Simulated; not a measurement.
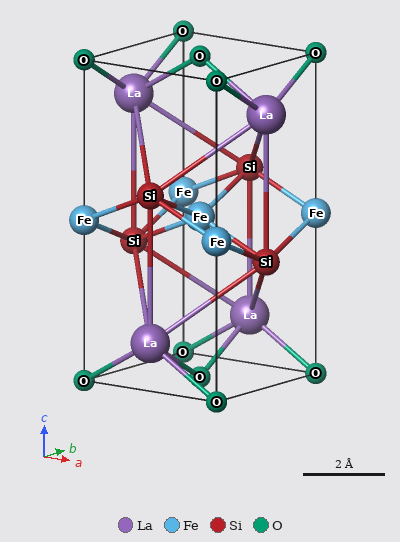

Fig. 1: The structure (ball-and-stick view of the cell of the calculation, seen at an oblique angle).

# Run report: LaFeSiO, single-point calculation

The run: single-point calculation of LaFeSiO (P4/nmm, 8 atoms in the cell). Method and program: DFT PBE, scalar-relativistic, plane waves, PAW, no spin polarisation.

Figures and captions count atoms from 1; the log counts them from 0 in places.

**Input file**
```yaml
crystal:
  lattice:
    - [4.1130468015, 0.0, 0.0]
    - [0.0, 4.1130468015, 0.0]
    - [0.0, 0.0, 8.1625582169]
  atoms:
    - { symbol: La, position: [0.5, 0.0, 0.1491372564] }
    - { symbol: La, position: [0.0, 0.5, 0.8508627436] }
    - { symbol: Fe, position: [0.0, 0.0, 0.5] }
    - { symbol: Fe, position: [0.5, 0.5, 0.5] }
    - { symbol: Si, position: [0.5, 0.0, 0.6085487536] }
    - { symbol: Si, position: [0.0, 0.5, 0.3914512464] }
    - { symbol: O, position: [0.0, 0.0, 0.0] }
    - { symbol: O, position: [0.5, 0.5, 0.0] }
basis:
  ecutwfc: 420
  ecutrho_ratio: 4
kpoints:
  mp_grid: { grid: [8, 8, 4] }
hamiltonian:
  xc: pbe
scf:
  occupations: { method: gaussian, width: 0.05 }
output:
  forces: true
  stress: true
  eigenvalues: true
```

Hardware: 4 threads of Arm Neoverse V1, 24 GiB of memory available, shared host.

Command:
```bash
dft run input.yaml --threads 4 --pin off --max-ram 10240MiB --backend cpu --events-out ev --progress --plain --runs-dir out
```

**The program's output**
```
Engine: dft, aarch64-unknown-linux-gnu
Pseudopotentials: kind: paw
Pseudopotential: La, paw, valence charge 11, recommended cutoff 420 eV (normal), La.paw
Pseudopotential: Fe, paw, valence charge 16, recommended cutoff 420 eV (normal), Fe.paw
Pseudopotential: Si, paw, valence charge 4, recommended cutoff 420 eV (normal), Si.paw
Pseudopotential: O, paw, valence charge 6, recommended cutoff 420 eV (normal), O.paw
Functional definition: PBE
  parameter kappa = 0.804
  parameter beta = 0.06672455060314922
  exchange = pbe_x(kappa = kappa, mu = beta*pi^2/3)
  correlation = pbe_c(beta = beta)
Crystal: 8 atoms, lattice volume = 138.087 Å³
Basis set: ecut = 420 eV, 2699 PW (Γ), exchange–correlation on 60×60×120 points (8 copies of the dense FFT grid, shifted against one another)
Bands: 45, of which v1, the nominal top of the filled ones, is band 37 counted from 1 (36 counted from 0)
Symmetry: 16 space group operations
Space group: P4/nmm (ITA 129), of the structure as read, at distance tolerance 5.2e-5 Å
k-points: 45 of 256
Non-local potential: La, projectors of the file, l = 0: 3, l = 1: 2, l = 2: 2, l = 3: 3
Non-local potential: Fe, projectors of the file, l = 0: 3, l = 1: 2, l = 2: 3, l = 3: 1
Non-local potential: Si, projectors of the file, l = 0: 2, l = 1: 2, l = 2: 2
Non-local potential: O, projectors of the file, l = 0: 2, l = 1: 2, l = 2: 1
PAW form: soft (Blöchl's): semilocal exchange-correlation on the pseudo side does not see the compensation charge
PAW one-centre angular grid: La, 590 points (default); XC on 64 Gauss nodes
PAW one-centre angular grid: Fe, 590 points (default); XC on 64 Gauss nodes
PAW one-centre angular grid: Si, 110 points (default); XC on 64 Gauss nodes
PAW one-centre angular grid: O, 110 points (default); XC on 64 Gauss nodes
Initial density: superposition of atomic densities (neutral atoms: chi_scale 0, normalization atom), corrected by the library's trained network
Initial wavefunctions: pseudopotential atomic-orbital guess
Functional: x = pbe(κ = 0.804, μ = 0.2195149727645171), c = pbe(β = 0.06672455060314922)
SCF iter   1: F=—  HF=-23875.877370 eV  |F-HF|=—  |Δ(HF+E_count)|=         —  Δρ=6.51e-3  dr2=1.04e-1  ethr=1.77e-3  ⟨swp⟩=6.6  Hψ=8177  notcnv=0  defer=9
preconditioner: auto → Kerker (q_TF=auto, 2.459 Å⁻¹)  [metal: Δε(μ)=0.038 eV  Ē_g=8.805 eV  σ=0.050 eV  W_gap=0.39  n_scr=38 (ndim 8)  ℏωp=23.2 eV  f_vac=0.000  D(μ)=3.36/eV (n_scr^D=16)]
SCF iter   2: F=—  HF=-23875.875221 eV  |F-HF|=—  |Δ(HF+E_count)|=   2.15e-3  Δρ=2.19e-3  dr2=2.45e-2  ethr=1.40e-4  ⟨swp⟩=2.2  Hψ=3816  notcnv=0  defer=62
SCF iter   3: F=—  HF=-23875.873532 eV  |F-HF|=—  |Δ(HF+E_count)|=   1.69e-3  Δρ=1.32e-3  dr2=1.33e-2  ethr=3.30e-5  ⟨swp⟩=2.1  Hψ=2438  notcnv=0  defer=62
SCF iter   4: F=—  HF=-23875.871909 eV  |F-HF|=—  |Δ(HF+E_count)|=   1.62e-3  Δρ=5.82e-4  dr2=2.37e-3  ethr=1.80e-5  ⟨swp⟩=2.3  Hψ=2148  notcnv=0  defer=62
SCF iter   5: F=—  HF=-23875.871581 eV  |F-HF|=—  |Δ(HF+E_count)|=   3.28e-4  Δρ=4.14e-4  dr2=4.46e-4  ethr=3.20e-6  ⟨swp⟩=2.1  Hψ=2809  notcnv=0  defer=62
SCF iter   6: F=—  HF=-23875.871494 eV  |F-HF|=—  |Δ(HF+E_count)|=   8.69e-5  Δρ=1.95e-4  dr2=8.07e-5  ethr=6.02e-7  ⟨swp⟩=2.0  Hψ=3191  notcnv=0  defer=62
SCF iter   7: F=—  HF=-23875.871390 eV  |F-HF|=—  |Δ(HF+E_count)|=   1.04e-4  Δρ=6.14e-5  dr2=5.78e-6  ethr=1.09e-7  ⟨swp⟩=2.0  Hψ=2951  notcnv=0  defer=106
SCF iter   8: F=—  HF=-23875.871390 eV  |F-HF|=—  |Δ(HF+E_count)|=   4.81e-7  Δρ=2.30e-5  dr2=8.57e-7  ethr=7.80e-9  ⟨swp⟩=2.0  Hψ=3105  notcnv=0  defer=106
SCF iter   9: F=-23875.871391 eV  HF=-23875.871391 eV  |F-HF|=3.19e-9  |Δ(HF+E_count)|=   7.09e-8  Δρ=6.83e-6  dr2=7.16e-8  ethr=1.35e-10  ⟨swp⟩=12.2  Hψ=11080  notcnv=0
SCF 1 converged in 9 iterations: F = -23875.871391 eV  dr2 = 7.16e-8
  greatest PAW one-centre occupation: 1.000 electrons in one spin orbital (limit 2), on the Fe atom at site 3 (counted from 0), in its partial waves of l = 0
```

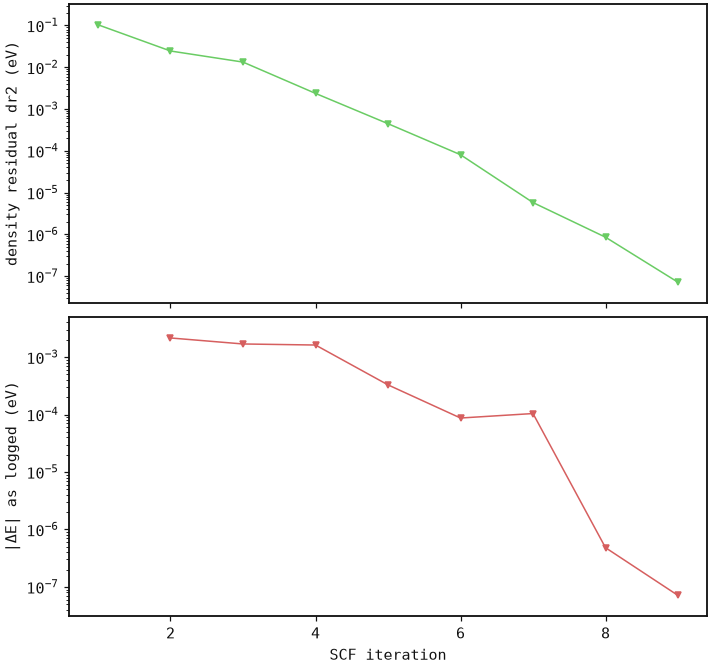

Fig. 2: Convergence of the self-consistent field: density residual dr2 and size of the energy change against the SCF iteration. The residual falls at every step.

```
SCF converged after 9 iterations
Free energy (F): -23875.871391 eV
Harris-Foulkes:  -23875.871391 eV  (|F-HF|=3.19e-9)
Internal energy: -23875.866160 eV  (E = F + TS)
E sigma→0 (E₀):  -23875.868775 eV
Entropy (-TS):   -0.005230 eV (-0.654 meV/atom)
Fermi energy:    11.378723 eV
--- Per-component energies (eV) ---
  E_band       = -633.163962
  E_kinetic    = 1531.952393
  E_local      = -8335.401297  (includes V_loc(G=0)·N_el)
  E_nonlocal   = 771.732056
  E_hartree    = 3543.425736
  E_xc         = -777.431127
  E_vxc        = -887.021945  (∫ρ·V_xc dr)
  E_paw        = -14906.602603  (= ΣΔE_a)
  E_vpaw       = -801.281241  (= ΣTr[D̂ρ^β])
  E_aug_tail   = 0.006657  (compensation charges beyond the density's cutoff)
  E_ewald      = -5703.547974
  E_smearing   = -0.005230  (= −TS)
  E_closure    = -0.000000  (closes the sum)
  Σ components = -23875.871391   (vs F -23875.871391, Δ=0.00e0)
--- Forces (eV/Å), atoms counted from 1 ---
  atom   1  La     0.00000000     0.00000000     0.02399125
  atom   2  La     0.00000000     0.00000000    -0.02399125
  atom   3  Fe     0.00000000     0.00000000    -0.00000000
  atom   4  Fe     0.00000000     0.00000000    -0.00000000
  atom   5  Si     0.00000000     0.00000000    -0.08399018
  atom   6  Si     0.00000000     0.00000000     0.08399018
  atom   7  O      0.00000000     0.00000000     0.00000000
  atom   8  O      0.00000000     0.00000000     0.00000000
  max |Σ_I F_I| component: 1.39e-17 eV/Å
--- Stress (GPa, compression-positive) ---
        0.062251       0.000000       0.000000
        0.000000       0.062251       0.000000
        0.000000       0.000000      -0.270384
  P = ⅓ Tr σ = -0.0486 GPa (-0.486 kbar)
--- Band table (eV; the first three rows and the last of 45) ---
  k-point 0: bands = ["-74.9456", "-74.9376", "-41.1711", "-41.1711", "-41.1211", "-41.1211", "-40.8512", "-40.8410", "-20.5812", "-20.3770", "-7.7043", "-6.5271", "-4.4725", "-4.4725", "-4.0357", "-4.0038", "-4.0038", "-2.8813", "1.8487", "4.3361", "6.7088", "6.9713", "7.1918", "7.1918", "8.3056", "8.3056", "8.4855", "8.5430", "9.0696", "9.2279", "9.2279", "9.5096", "9.5096", "10.7860", "10.9646", "11.5327", "11.5327", "11.8795", "12.1360", "13.5204", "13.6759", "13.7385", "14.0974", "14.3355", "14.3355"]
  k-point 1: bands = ["-74.9456", "-74.9377", "-41.1711", "-41.1711", "-41.1211", "-41.1211", "-40.8512", "-40.8410", "-20.5811", "-20.3771", "-7.7033", "-6.5271", "-4.4725", "-4.4725", "-4.0518", "-4.0038", "-4.0038", "-2.8603", "1.8383", "4.3823", "6.5859", "6.9631", "7.1891", "7.1891", "8.1785", "8.3212", "8.3212", "8.9512", "9.0697", "9.1784", "9.1784", "9.5520", "9.5520", "10.8561", "10.9642", "11.5244", "11.5244", "11.8795", "12.2481", "13.3784", "13.5880", "13.7952", "14.0965", "14.2876", "14.2876"]
  k-point 2: bands = ["-74.9456", "-74.9376", "-41.1711", "-41.1711", "-41.1211", "-41.1211", "-40.8512", "-40.8410", "-20.5810", "-20.3772", "-7.7023", "-6.5271", "-4.4725", "-4.4725", "-4.0675", "-4.0038", "-4.0038", "-2.8398", "1.8279", "4.4320", "6.4622", "6.9557", "7.1868", "7.1868", "8.0772", "8.3374", "8.3374", "9.0698", "9.1368", "9.1368", "9.1486", "9.5859", "9.5859", "10.9339", "10.9615", "11.5162", "11.5162", "11.8795", "12.3798", "13.2547", "13.4889", "13.8267", "14.0957", "14.2457", "14.2457"]
  k-point 44: bands = ["-74.9415", "-74.9415", "-41.1776", "-41.1776", "-41.1167", "-41.1167", "-40.8457", "-40.8457", "-20.3948", "-20.3948", "-8.1108", "-8.1108", "-4.3585", "-4.3585", "-4.3375", "-4.3375", "-2.4050", "-2.4050", "4.2826", "4.2826", "6.6160", "6.6160", "6.9740", "6.9740", "8.2102", "8.2102", "8.5759", "8.5759", "9.3201", "9.3201", "9.3653", "9.3653", "10.2824", "10.2824", "11.1098", "11.1098", "11.2136", "11.2136", "11.3760", "11.3760", "12.1799", "12.1799", "14.1963", "14.1963", "14.3260"]
```

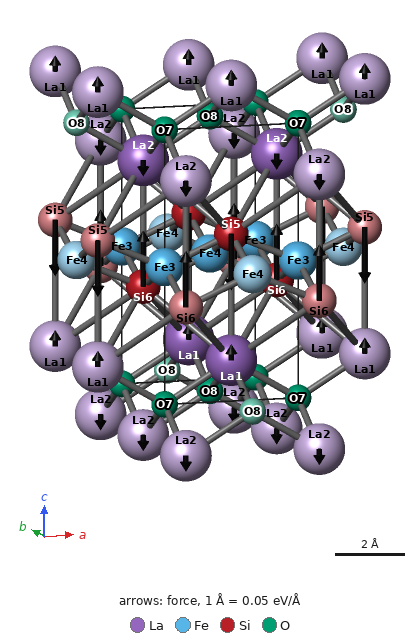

Fig. 3: Forces on the atoms as black arrows (ball-and-stick view of the cell of the calculation, seen slightly off an axis; neighbours outside the cell are drawn fainter; atoms are numbered from 1 in the order of the input). The largest act on Si5, Si6 (0.08 eV/Å). The geometry is not a stationary point of this energy.

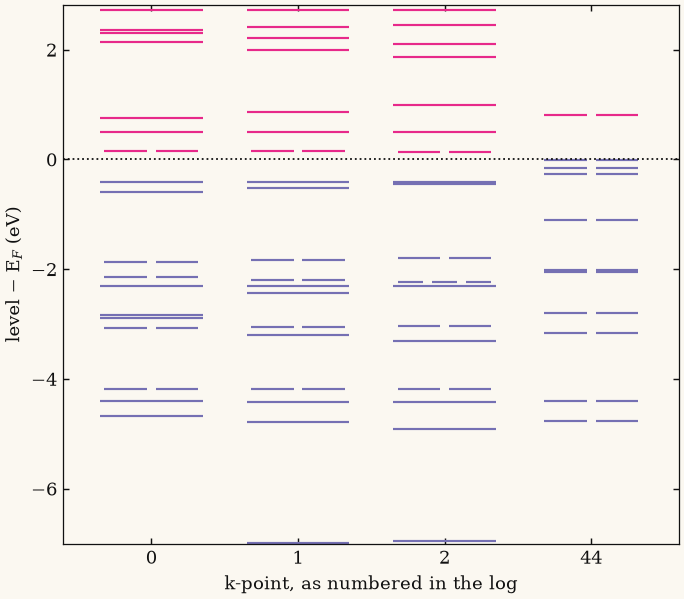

Fig. 4: Kohn–Sham levels near the Fermi level (dotted) at the few k-points that the log prints; levels within 0.02 eV of each other stand side by side. The system is metallic on the full mesh.

**Key numbers**

| quantity | value |
| --- | --- |
| outcome | converged |
| space group (tolerance 0.01 Å) | P4/nmm (129) |
| electrons treated | 74 |
| free energy | −23875.8714 eV |
| Fermi energy | 11.379 eV |
| gap on the k-point mesh | none (metallic) |
| pressure | −0.05 GPa |
| largest force (length of the vector) | 0.084 eV/Å |
| wall time | 6.9 s (CPU time 27 s) |
| peak memory | 0.65 GiB |

**Notes**

The run has no spin polarisation, so a magnetic state may lie lower.
